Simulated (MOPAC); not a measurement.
**C3H6O2 (SMILES C1COCO1): PM3**

What is the vertical ionisation energy of C3H6O2 at PM3? 

Program for the calculation: MOPAC 23.2.5.

2 further runs of the same task are left out: 2 set aside as unsound or not needed.

**1. Starting point**

C3H6O2 has 11 atoms, charge 0, and is taken as a singlet. SMILES: `C1COCO1`. The shape was relaxed beforehand at PM3. This is one conformer, not always the lowest.

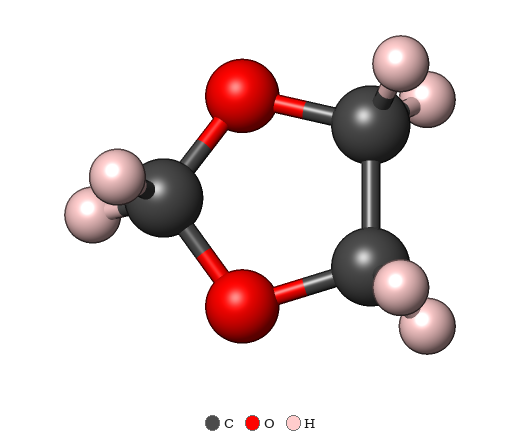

The structure, seen from a chosen angle (carbon dark grey, oxygen red, hydrogen pink).

**2. Vibrational wavenumbers at PM3**

job.mop reads:

```
PM3 THERMO SINGLET FORCE AUX(PRECISION=6) T=10M THREADS=1
1,3-dioxolane

C      0.084176 1     1.012798 1    -0.450921 1
C     -0.090131 1    -0.403437 1    -1.004659 1
O     -0.377443 1    -1.212972 1     0.131488 1
C     -0.095408 1    -0.479441 1     1.306665 1
O     -0.118171 1     0.889289 1     0.953549 1
H      1.087460 1     1.436481 1    -0.625991 1
H     -0.665374 1     1.737963 1    -0.804063 1
H     -0.943801 1    -0.525579 1    -1.689314 1
H      0.812382 1    -0.799503 1    -1.500008 1
H      0.889684 1    -0.761615 1     1.717648 1
H     -0.896128 1    -0.665953 1     2.036295 1
```

Command:

```
mopac job.mop
```

job.out:

```text
MOPAC v23.2.5
PM3 CALCULATION RESULTS

 *  PM3        - The PM3 Hamiltonian to be used
 *  SINGLET    - SPIN STATE DEFINED AS A SINGLET
 *  FORCE      - FORCE CALCULATION SPECIFIED
 *  THREADS=1  - MULTI-THREADING NOT USED
 *  AUX        - OUTPUT AUXILIARY INFORMATION
 *  THERMO     - THERMODYNAMIC QUANTITIES TO BE CALCULATED
PM3 THERMO SINGLET FORCE AUX(PRECISION=6) T=10M THREADS=1
 1,3-dioxolane

   ATOM   CHEMICAL          X               Y               Z
  NUMBER   SYMBOL      (ANGSTROMS)     (ANGSTROMS)     (ANGSTROMS)

     1       C          0.08417600  *   1.01279800  *  -0.45092100  *
     2       C         -0.09013100  *  -0.40343700  *  -1.00465900  *
     3       O         -0.37744300  *  -1.21297200  *   0.13148800  *
[... 7 lines of this table left out ...]
    11       H         -0.89612800  *  -0.66595300  *   2.03629500  *

          CARTESIAN COORDINATES

    NO.       ATOM           X           Y           Z

     1         C          0.0842      1.0128     -0.4509
     2         C         -0.0901     -0.4034     -1.0047
     3         O         -0.3774     -1.2130      0.1315
[... 7 lines of this table left out ...]
    11         H         -0.8961     -0.6660      2.0363

           Empirical Formula: C3 H6 O2  =    11 atoms

      MOLECULAR POINT GROUP   :   Cs

 SINGLET STATE CALCULATION

      RHF CALCULATION, NO. OF DOUBLY OCCUPIED LEVELS = 15

          HEAT OF FORMATION =     -82.541081 KCALS/MOLE

          CARTESIAN COORDINATE DERIVATIVES

   NUMBER  ATOM         X            Y            Z

     1       C     -0.005474    -0.002550     0.014952
     2       C      0.000523     0.003297     0.000654
     3       O      0.000472    -0.001775     0.000210
[... 7 lines of this table left out ...]
    11       H     -0.005325    -0.007782    -0.010418

 DIPOLE           X         Y         Z       TOTAL
 POINT-CHG.     0.000    -0.996    -0.290     1.037
 HYBRID         0.000    -0.182    -0.148     0.235
 SUM            0.000    -1.178    -0.437     1.256

          GRADIENT NORM =   0.03898

          MOLECULAR WEIGHT =   74.08

          ROTATIONAL CONSTANTS IN CM(-1)

          A =    0.25654443   B =    0.25238290   C =    0.13866662

           PRINCIPAL MOMENTS OF INERTIA IN UNITS OF 10**(-40)*GRAM-CM**2

          A =      109.1146   B =      110.9138   C =      201.8709

          ORIENTATION OF MOLECULE IN FORCE CALCULATION

    NO.       ATOM         X         Y         Z

     1          C      -0.7653   -0.9943    0.0620
     2          C       0.7653   -0.9943    0.0620
     3          O       1.1360    0.3810    0.0620
[... 7 lines of this table left out ...]
    11          H      -0.0002    2.0473    0.4212

    FIRST DERIVATIVES WILL BE USED IN THE CALCULATION OF SECOND DERIVATIVES

          ESTIMATED TIME TO COMPLETE CALCULATION =        0.52 SECONDS

    FOR POINT-GROUP Cs   THERE ARE   2 UNIQUE SYMMETRY FUNCTIONS.

 STEP:   1 TIME =     0.01 SECS, INTEGRAL =      0.01 TIME LEFT:    599.98
 STEP:   2 TIME =     0.00 SECS, INTEGRAL =      0.01 TIME LEFT:    599.98
 STEP:   3 TIME =     0.01 SECS, INTEGRAL =      0.02 TIME LEFT:    599.98
 STEP:   4                       INTEGRAL =      0.02 TIME LEFT:    599.98
 STEP:   5                       INTEGRAL =      0.02 TIME LEFT:    599.98
 STEP:   6                       INTEGRAL =      0.02 TIME LEFT:    599.98
 STEP:   7 TIME =     0.00 SECS, INTEGRAL =      0.02 TIME LEFT:    599.98
 STEP:   8 TIME =     0.01 SECS, INTEGRAL =      0.02 TIME LEFT:    599.97
 STEP:   9 TIME =     0.01 SECS, INTEGRAL =      0.03 TIME LEFT:    599.96
 STEP:  10 TIME =     0.00 SECS, INTEGRAL =      0.03 TIME LEFT:    599.96
 STEP:  11 TIME =     0.01 SECS, INTEGRAL =      0.04 TIME LEFT:    599.95
 STEP:  12 TIME =     0.01 SECS, INTEGRAL =      0.05 TIME LEFT:    599.95
 STEP:  13                       INTEGRAL =      0.05 TIME LEFT:    599.95
 STEP:  14                       INTEGRAL =      0.05 TIME LEFT:    599.95
 STEP:  15                       INTEGRAL =      0.05 TIME LEFT:    599.95
 STEP:  16 TIME =     0.00 SECS, INTEGRAL =      0.05 TIME LEFT:    599.95
 STEP:  17 TIME =     0.01 SECS, INTEGRAL =      0.05 TIME LEFT:    599.94
 STEP:  18 TIME =     0.00 SECS, INTEGRAL =      0.05 TIME LEFT:    599.94
 STEP:  19 TIME =     0.01 SECS, INTEGRAL =      0.06 TIME LEFT:    599.93
 STEP:  20 TIME =     0.00 SECS, INTEGRAL =      0.06 TIME LEFT:    599.93
 STEP:  21 TIME =     0.01 SECS, INTEGRAL =      0.07 TIME LEFT:    599.92
 STEP:  22                       INTEGRAL =      0.07 TIME LEFT:    599.92
 STEP:  23                       INTEGRAL =      0.07 TIME LEFT:    599.92
 STEP:  24                       INTEGRAL =      0.07 TIME LEFT:    599.92
 STEP:  25                       INTEGRAL =      0.07 TIME LEFT:    599.92
 STEP:  26                       INTEGRAL =      0.07 TIME LEFT:    599.92
 STEP:  27                       INTEGRAL =      0.07 TIME LEFT:    599.92
 STEP:  28 TIME =     0.00 SECS, INTEGRAL =      0.07 TIME LEFT:    599.92
 STEP:  29 TIME =     0.01 SECS, INTEGRAL =      0.08 TIME LEFT:    599.91
 STEP:  30 TIME =     0.00 SECS, INTEGRAL =      0.08 TIME LEFT:    599.91
 STEP:  31 TIME =     0.01 SECS, INTEGRAL =      0.09 TIME LEFT:    599.91
 STEP:  32 TIME =     0.00 SECS, INTEGRAL =      0.09 TIME LEFT:    599.91
 STEP:  33 TIME =     0.01 SECS, INTEGRAL =      0.09 TIME LEFT:    599.90

(To convert to Hartree/Bohr^2, multiply by (10^(-21) x N x a0^2)/(4.184 x 627.51) =  0.0642)

           FORCE MATRIX IN MILLIDYNES/ANGSTROM

[... 17 lines left out ...]
          HEAT OF FORMATION =     -82.541081 KCALS/MOLE
[... 45 lines left out ...]
           MASS-WEIGHTED COORDINATE ANALYSIS (NORMAL COORDINATES)
[... 45 lines left out ...]
 TRANSITION DIPOLE   0.1452         C  1 -- O  5         +13.0% (334.1%)      0.0%
[... 8 lines left out ...]
 TRANSITION DIPOLE   0.5241         C  4 -- O  5         +21.7% (395.0%)      0.0%
[... 7 lines left out ...]
 TRANSITION DIPOLE   0.1946         O  3 -- C  4         +18.9% ( 85.3%)     10.5%
[... 7 lines left out ...]
 TRANSITION DIPOLE   0.2238         C  1 -- O  5         +14.6% ( 84.9%)      8.3%
[... 7 lines left out ...]
 TRANSITION DIPOLE   0.1205         C  2 -- H  8         +20.5% ( 70.8%)      5.9%
[... 7 lines left out ...]
 TRANSITION DIPOLE   0.2409         C  4 -- H 10         +10.3% ( 41.9%)      0.0%
[... 7 lines left out ...]
 TRANSITION DIPOLE   0.3966         C  4 -- H 10         +29.6% ( 84.8%)      9.1%
[... 7 lines left out ...]
 TRANSITION DIPOLE   0.0767         C  2 -- H  8         +19.7% ( 54.3%)      6.3%
[... 7 lines left out ...]
 TRANSITION DIPOLE   0.0184         C  1 -- H  6         +13.5% ( 43.7%)      9.8%
[... 7 lines left out ...]
 TRANSITION DIPOLE   0.0265         C  1 -- H  7         +26.3% ( 57.6%)      1.1%
[... 7 lines left out ...]
 TRANSITION DIPOLE   0.2056         C  1 -- H  6         +14.3% ( 49.6%)      0.7%
[... 7 lines left out ...]
 TRANSITION DIPOLE   0.0254         C  1 -- H  7         +16.8% ( 56.9%)     12.2%
[... 7 lines left out ...]
 TRANSITION DIPOLE   0.0755         C  1 -- O  5         +13.3% ( 39.9%)     61.3%
[... 7 lines left out ...]
 TRANSITION DIPOLE   0.4340         C  1 -- O  5         +13.9% ( 62.2%)     63.2%
[... 7 lines left out ...]
 TRANSITION DIPOLE   0.5917         C  4 -- O  5         +23.8% ( 62.7%)     58.0%
[... 7 lines left out ...]
 TRANSITION DIPOLE   0.5883         O  3 -- C  4         +11.5% ( 50.1%)     93.7%
[... 5 lines left out ...]
 VIBRATION         17    9A'          ATOM PAIR      ENERGY CONTRIBUTION    RADIAL
 FREQUENCY          1292.83         C  1 -- C  2         +20.5% ( 66.5%)    100.0%
 TRANSITION DIPOLE   0.6878         C  2 -- O  3         +13.6% ( 54.2%)     71.4%
 TRAVEL (Ang.)       0.1534         C  1 -- O  5         +13.6% ( 54.2%)     71.3%
 REDUCED MASS        2.2155         C  2 -- H  8         +12.6% ( 52.1%)      0.1%
 EFFECTIVE MASS      9.1721         C  1 -- H  7         +12.6% ( 52.1%)      0.1%
 FORCE CONSTANT      2.1818         C  2 -- H  9         +11.9% ( 50.8%)      0.0%
                            C  1 -- H  6         +11.9% ( 50.8%)      0.0%

 VIBRATION         18   10A'          ATOM PAIR      ENERGY CONTRIBUTION    RADIAL
 FREQUENCY          1350.63         C  4 -- H 10         +31.0% ( 69.6%)      5.5%
 TRANSITION DIPOLE   0.5627         C  4 -- H 11         +28.7% ( 67.1%)      6.6%
 TRAVEL (Ang.)       0.1976         O  3 -- C  4         +18.1% ( 53.3%)     48.7%
 REDUCED MASS        1.2790         C  4 -- O  5         +18.1% ( 53.3%)     48.6%
 EFFECTIVE MASS      4.8526
 FORCE CONSTANT      1.3747

 VIBRATION         19    9A"          ATOM PAIR      ENERGY CONTRIBUTION    RADIAL
 FREQUENCY          1365.74         C  2 -- H  9         +14.3% ( 42.3%)      3.3%
 TRANSITION DIPOLE   0.3936         C  1 -- H  6         +14.3% ( 42.3%)      3.3%
 TRAVEL (Ang.)       0.3694         C  1 -- H  7         +13.4% ( 41.0%)      4.5%
 REDUCED MASS        0.3619         C  2 -- H  8         +13.4% ( 41.0%)      4.5%
 EFFECTIVE MASS      3.9202
 FORCE CONSTANT      0.3977

 VIBRATION         20   10A"          ATOM PAIR      ENERGY CONTRIBUTION    RADIAL
 FREQUENCY          1381.77         C  4 -- H 11         +11.8% ( 47.2%)      0.0%
 TRANSITION DIPOLE   0.5918         O  3 -- C  4         +11.7% ( 47.1%)     56.3%
 TRAVEL (Ang.)       0.1876         C  4 -- O  5         +11.7% ( 47.1%)     56.4%
 REDUCED MASS        1.3871         C  4 -- H 10         +10.7% ( 45.0%)      0.0%
 EFFECTIVE MASS      8.0676
 FORCE CONSTANT      1.5604

 VIBRATION         21   11A'          ATOM PAIR      ENERGY CONTRIBUTION    RADIAL
 FREQUENCY          1404.60         C  1 -- H  6         +16.0% ( 46.2%)      4.8%
 TRANSITION DIPOLE   0.0128         C  2 -- H  9         +16.0% ( 46.2%)      4.8%
 TRAVEL (Ang.)       0.3104         C  1 -- C  2         +15.8% ( 46.0%)    100.0%
 REDUCED MASS        0.4982         C  1 -- H  7         +15.7% ( 45.7%)      5.3%
 EFFECTIVE MASS      3.9201         C  2 -- H  8         +15.7% ( 45.7%)      5.4%
 FORCE CONSTANT      0.5791

 VIBRATION         22   12A'          ATOM PAIR      ENERGY CONTRIBUTION    RADIAL
 FREQUENCY          2918.06         C  4 -- H 10         +95.0% ( 99.4%)     99.7%
 TRANSITION DIPOLE   0.1787         C  4 -- H 11          +2.8% ( 17.0%)     51.8%
 TRAVEL (Ang.)       0.1594         C  4 -- O  5          +1.1% ( 10.7%)      8.9%
 REDUCED MASS        0.9093         O  3 -- C  4          +1.1% ( 10.7%)      8.9%
 EFFECTIVE MASS      1.4891
 FORCE CONSTANT      4.5617

 VIBRATION         23   11A"          ATOM PAIR      ENERGY CONTRIBUTION    RADIAL
 FREQUENCY          2971.65         C  2 -- H  9         +34.7% ( 61.2%)     98.2%
 TRANSITION DIPOLE   0.0253         C  1 -- H  6         +34.7% ( 61.2%)     98.2%
 TRAVEL (Ang.)       0.2728         C  2 -- H  8         +14.0% ( 38.8%)     92.3%
 REDUCED MASS        0.3049         C  1 -- H  7         +14.0% ( 38.8%)     92.3%
 EFFECTIVE MASS      1.5696
 FORCE CONSTANT      1.5865

 VIBRATION         24   13A'          ATOM PAIR      ENERGY CONTRIBUTION    RADIAL
 FREQUENCY          2980.24         C  4 -- H 11         +94.1% ( 98.2%)    100.0%
 TRANSITION DIPOLE   0.0479         C  4 -- H 10          +2.1% ( 14.7%)      8.0%
 TRAVEL (Ang.)       0.1613         C  4 -- O  5          +1.1% ( 10.5%)     14.6%
 REDUCED MASS        0.8694         O  3 -- C  4          +1.1% ( 10.5%)     14.6%
 EFFECTIVE MASS      1.4331
 FORCE CONSTANT      4.5494

 VIBRATION         25   14A'          ATOM PAIR      ENERGY CONTRIBUTION    RADIAL
 FREQUENCY          2986.33         C  1 -- H  6         +36.6% ( 62.3%)     98.7%
 TRANSITION DIPOLE   0.0183         C  2 -- H  9         +36.6% ( 62.3%)     98.7%
 TRAVEL (Ang.)       0.2679         C  1 -- H  7         +11.6% ( 35.1%)     91.3%
 REDUCED MASS        0.3147         C  2 -- H  8         +11.6% ( 35.1%)     91.3%
 EFFECTIVE MASS      1.5357
 FORCE CONSTANT      1.6535

 VIBRATION         26   12A"          ATOM PAIR      ENERGY CONTRIBUTION    RADIAL
 FREQUENCY          3036.16         C  2 -- H  8         +35.9% ( 59.5%)     99.1%
 TRANSITION DIPOLE   0.0968         C  1 -- H  7         +35.9% ( 59.5%)     99.1%
 TRAVEL (Ang.)       0.2785         C  2 -- H  9         +13.3% ( 36.2%)     91.3%
 REDUCED MASS        0.2863         C  1 -- H  6         +13.3% ( 36.2%)     91.3%
 EFFECTIVE MASS      1.3053
 FORCE CONSTANT      1.5550

 VIBRATION         27   15A'          ATOM PAIR      ENERGY CONTRIBUTION    RADIAL
 FREQUENCY          3038.76         C  1 -- H  7         +38.0% ( 61.2%)     99.3%
 TRANSITION DIPOLE   0.0885         C  2 -- H  8         +38.0% ( 61.2%)     99.3%
 TRAVEL (Ang.)       0.2700         C  1 -- H  6         +11.2% ( 33.2%)     89.3%
 REDUCED MASS        0.3045         C  2 -- H  9         +11.2% ( 33.2%)     89.3%
 EFFECTIVE MASS      1.3167
 FORCE CONSTANT      1.6564

      SYMMETRY NUMBER FOR POINT-GROUP Cs  =  1

          SYSTEM IS A GROUND STATE

 1,3-dioxolane

          MOLECULE IS NOT LINEAR

          THERE ARE 27 GENUINE VIBRATIONS IN THIS SYSTEM
          THIS THERMODYNAMICS CALCULATION IS LIMITED TO
          MOLECULES WHICH HAVE NO INTERNAL ROTATIONS

                    CALCULATED THERMODYNAMIC PROPERTIES
                                          *
   TEMP. (K)   PARTITION FUNCTION   H.O.F.    ENTHALPY  HEAT CAPACITY ENTROPY
                                   KCAL/MOL   CAL/MOLE    CAL/K/MOL  CAL/K/MOL

 298.00  VIB.     0.5372D+01                  1283.8003    10.4301     7.6489
         ROT.     0.5576D+05                   888.2803     2.9808    24.6985
         INT.     0.2995D+06                  2172.0806    13.4109    32.3474
[... 127 lines of this table left out ...]
         TOT.                      -80.343    5850.6420    24.6850    77.4668

   *: NOTE: HEATS OF FORMATION ARE RELATIVE TO THE
            ELEMENTS IN THEIR STANDARD STATE AT 298K
              (=  Standard Enthalpy of Formation).

            Hvib:  Zero-point energy is not included.
                   frequencies of less than zero cm-1 are not included.
            Hrot = (3/2)RT
            Htra = (3/2)RT + pV = (5/2)RT

            Heat capacity is Cp, not Cv

           FORCE CONSTANT IN CARTESIAN COORDINATES (Millidynes/A)

    ATOM   CHEMICAL       X               Y               Z
   NUMBER   SYMBOL  FORCE CONSTANT  FORCE CONSTANT  FORCE CONSTANT

      1       C        8.385922        8.892631        8.297024
      2       C        8.387249        8.891184        8.297145
      3       O        6.078703        6.927049        1.002266
[... 7 lines of this table left out ...]
     11       H        0.549099        3.253719        2.263419

 *                    *
 * JOB ENDED NORMALLY *
 *                    *

 TOTAL JOB TIME:             0.11 SECONDS

 == MOPAC DONE ==
```

Wall time 0.14 s (1 thread of Arm Neoverse N1, shared host).

(Continued in part 2 of 2.)
